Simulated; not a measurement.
# CH6AlN: the cost of one run

Computed with an electronic-structure code, Gaussian basis. Level: PBE0-D4/def2-TZVP structures, single points in def2-TZVPP, no counterpoise correction.

Levels: SPW92, PBE-D4, BLYP-D4, r2SCAN-D4, B97M-V, PBE0-D4, B3LYP-D4, r2SCAN0-D4, BHLYP-D4, CAM-B3LYP-D4, wB97X-V, wB97M-V, B2PLYP, PBE-QIDH, RPA on PBE, Hartree-Fock, MP2, CCSD, CCSD(T).

Correlated methods freeze the cores. Filled d shells of the heavier atoms are correlated. B3LYP uses VWN-RPA correlation. B2PLYP carries no dispersion term here.

94 further runs of the same task are left out: 94 set aside as unsound or not needed.

## 1. The starting structure

The complex: 13 atoms, charge 0, spin multiplicity 1.

Atoms are counted from 1 here; the program's logs count them from 0.

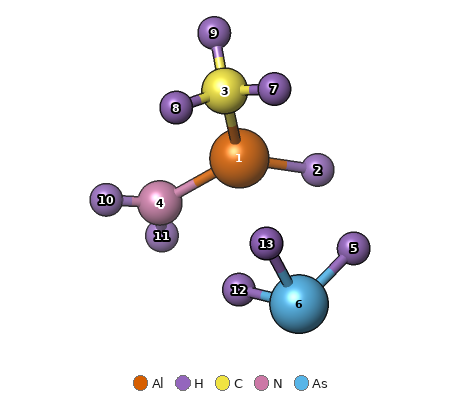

As it starts; aluminium orange, hydrogen purple, carbon yellow, nitrogen pink, arsenic blue; atoms are numbered from 1 in the order of the file.

Geometry (Å):

```
Al   -0.6542    0.6926    0.3639
H    -2.0070    0.9216   -0.4369
C     1.0939    1.3286   -0.2262
N    -0.8194   -0.0316    1.9763
H    -0.8347   -1.0157   -2.1702
As   -0.1649   -2.2750   -1.6387
H     1.1946    1.2925   -1.3142
H     1.9117    0.7453    0.2063
H     1.2462    2.3710    0.0746
H    -0.0618   -0.2170    2.6133
H    -1.6928   -0.3256    2.3825
H    -0.4190   -1.8682   -0.1876
H     1.2073   -1.6185   -1.6432
```

Its parts: CH6AlN holds atoms 1, 2, 3, 4, 7, 8, 9, 10, 11; AsH3 holds atoms 5, 6, 12, 13. Each part counts its atoms afresh in its own runs.

## 2. Relaxing CH6AlN alone

Contents of relax-a/in.yaml:

```yaml
crystal:
  periodic: [false, false, false]
  atoms:
    - {symbol: Al, position_ang: [-0.654156, 0.692612, 0.363948]}
    - {symbol: H, position_ang: [-2.006958, 0.921593, -0.436926]}
    - {symbol: C, position_ang: [1.093919, 1.328642, -0.226160]}
    - {symbol: N, position_ang: [-0.819435, -0.031613, 1.976294]}
    - {symbol: H, position_ang: [1.194631, 1.292476, -1.314201]}
    - {symbol: H, position_ang: [1.911670, 0.745259, 0.206314]}
    - {symbol: H, position_ang: [1.246243, 2.371020, 0.074642]}
    - {symbol: H, position_ang: [-0.061753, -0.217048, 2.613315]}
    - {symbol: H, position_ang: [-1.692838, -0.325606, 2.382491]}
basis:
  gaussian: {orbitals: def2-TZVP}
hamiltonian: {xc: pbe0, dispersion: d4}
relax: {f_tol: 0.005, max_steps: 200}
```

Launch:

```sh
$ dft run in.yaml --threads 8 --pin off --events-out ev --progress --plain --max-ram 19148MiB
```

**Question.** How long does this run take on 8 threads of AMD EPYC 7B13, shared host?

About 13 s.
